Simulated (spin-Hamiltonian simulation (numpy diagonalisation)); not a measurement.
# Powder EPR of trapped hydrogen at 9.3 GHz

A spin Hamiltonian for a trapped hydrogen atom, solved numerically at 9.3 GHz and averaged over a powder, gives this EPR spectrum. It is a simulation with set parameters, not a fit to a sample.

Parameters: spin S = 1/2; g = 2.0039; A(¹H) = 1372 MHz; line width 0.3 mT from peak to peak.

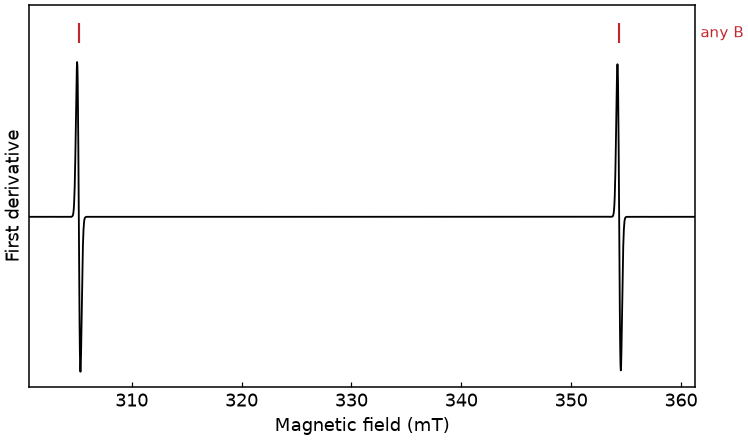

The marks above the curve show the computed positions, which hardly depend on the direction of the field, the nucleus included. There are two lines because the ¹H nucleus, with spin 1/2, has 2I + 1 = 2 orientations. The outermost centres lie at 305.2 and 354.4 mT, 49.18 mT a step, so A = g μ_B ΔB / h = 1379 MHz in size. The value put in is 1372 MHz; the formula is exact only for couplings that are small beside the microwave quantum.
